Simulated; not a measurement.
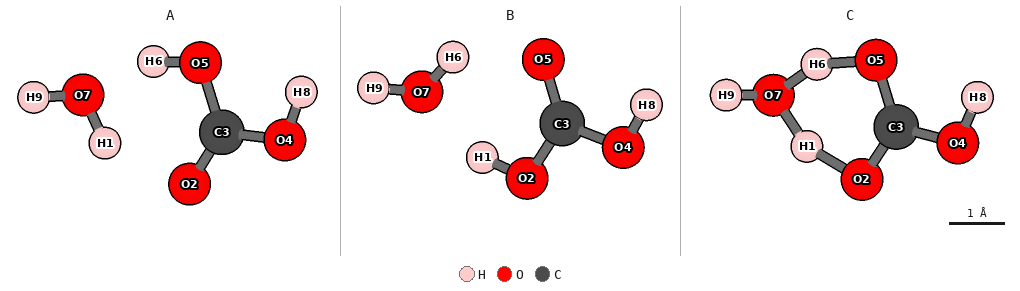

Three geometries of CH4O4: a saddle point and the two minima that it joins, in shuffled order. The picture is a ball-and-stick view, seen at a tilt. Sticks join atoms that are closer than about 1.2 times the sum of their covalent radii (a little more with hydrogen).

Stationary points at PBE0-D4/def2-TZVP, single-point energies with CCSD(T)/CBS, B97M-V, BLYP-D4, SPW92 (LDA), BHLYP-D4, PBE0-D4 (def2-TZVPP where no basis is named). The energies are electronic, without zero-point or thermal terms, and both ends are the minima reached downhill from the saddle, with any fragments still in contact. CCSD(T)/CBS stands for a frozen-core estimate: MP2 correlation extrapolated from def2-TZVPP and def2-QZVPP, CCSD(T) minus MP2 from the smaller set.

Q: Which frame is the transition state, what reaction does it lead through, and what barrier is to be expected?

A: Frame C is the saddle point. From B over the saddle to A, bonds form: H1–O7 (1.70 → 1.15 → 0.98 Å), O5–H6 (1.94 → 1.28 → 0.99 Å). Bonds break: H1–O2 (0.99 → 1.29 → 1.92 Å), H6–O7 (0.97 → 1.16 → 1.69 Å). The saddle has one imaginary mode, 1303i cm⁻¹. With CCSD(T)/CBS the barrier is 15.0 kcal/mol from B and 13.9 kcal/mol from A, and A lies 1.1 kcal/mol above B.

| level | barrier from B (kcal/mol) | barrier from A (kcal/mol) | A less B (kcal/mol) |
| --- | --- | --- | --- |
| CCSD(T)/CBS | 15.0 | 13.9 | 1.1 |
| B97M-V | 15.2 | 14.0 | 1.2 |
| BLYP-D4 | 11.4 | 10.4 | 1.0 |
| SPW92 (LDA) | 1.6 | 0.7 | 0.9 |
| BHLYP-D4 | 16.7 | 15.4 | 1.3 |
| PBE0-D4 | 11.3 | 10.1 | 1.2 |

Against CCSD(T)/CBS, B97M-V comes closest on the barrier from B (+0.2 kcal/mol) and SPW92 (LDA) misses most (−13.4 kcal/mol).

Cost: 18 of the runs behind this (inputs of 9 atoms) took 1.2 s to 2 min of wall time each (median 2.8 s), on 4 threads of Arm Neoverse N1. Among them: BLYP-D4/def2-TZVPP (3 runs), 2.1 to 2.3 s each; BHLYP-D4/def2-TZVPP (3 runs), 2.5 to 2.8 s each; PBE0-D4/def2-TZVPP (3 runs), 2.9 to 3.1 s each; B97M-V/def2-TZVPP (3 runs), 8 to 8.5 s each; PBE0-D4/def2-TZVP vibrational analysis (3 runs), 1.9 to 2 min each. Each time covers all that its run computed. The hosts were shared with other jobs. The program was a development build.
